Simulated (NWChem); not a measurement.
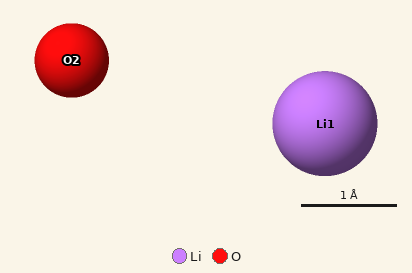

**Figure 1.** The structure as given in the input (ball-and-stick view, seen at a tilt; atoms are numbered from 1 in the order of the input). Sticks are drawn by distance; a stretched bond gets none, so the picture shows separate pieces.

## LiO: single-point calculation

- system: LiO (lithium oxide), multiplicity 2
- method: B3LYP/6-31G*, UKS (NWChem 7.3.0)

A bond length was changed on purpose from its optimised value.

### Input
```python
from ase.io import read
from ase.calculators.nwchem import NWChem

mol = read('calc.xyz')

calc = NWChem(
    label='calc',
    theory='dft',
    memory='2200 mb',
    basis='6-31G*',
    basispar='spherical bse',
    dft={'xc': 'b3lyp', 'mult': '2', 'grid': 'xfine', 'convergence': 'energy 1e-08', 'iterations': '100', 'mulliken': None, 'print': 'low'},
    task='energy',
)
mol.calc = calc

print("Total energy (eV):", round(mol.get_potential_energy(), 6))
```

### File calc.xyz
```
2
LiO energy
Li     0.000000     0.000000    -1.401960
O      0.000000     0.000000     1.623240
```

### File calc.nwi
```
title "calc"

permanent_dir calc

scratch_dir calc

start calc

geometry units angstrom nocenter noautosym noautoz
  Li 0.0000000000000000e+00 0.0000000000000000e+00 -1.4019600000000001e+00
  O  0.0000000000000000e+00 0.0000000000000000e+00 1.6232400000000000e+00
end

memory 2200 mb

basis spherical bse noprint
   * library 6-31G*
end

dft
  xc b3lyp
  mult 2
  grid xfine
  convergence energy 1e-08
  iterations 100
  mulliken
  print low
end

task dft energy
```

Run as:
```bash
export ASE_NWCHEM_COMMAND="nwchem PREFIX.nwi > PREFIX.nwo"
python run.py
```

### Log
```
Total energy (eV): -2247.478469
```

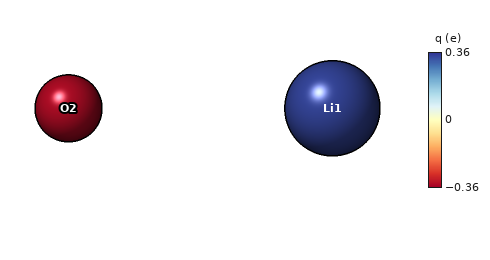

**Figure 2.** Löwdin charges, as the colour of each atom (ball-and-stick view, seen on its broad side; atoms are numbered from 1 in the order of the input). By element: Li +0.34 and O −0.34 e.

### Results in brief

```csv
quantity,value
outcome,converged
total energy,−82.593311 hartree
⟨S²⟩,1.109
hardware,"1 thread of Intel Xeon (Granite Rapids), 12 GiB of memory available, shared host"
wall time,10 s
peak memory,0.11 GiB
```

### Remarks

⟨S²⟩ is 1.11 against 0.75 for a pure state: the solution is spin-contaminated.
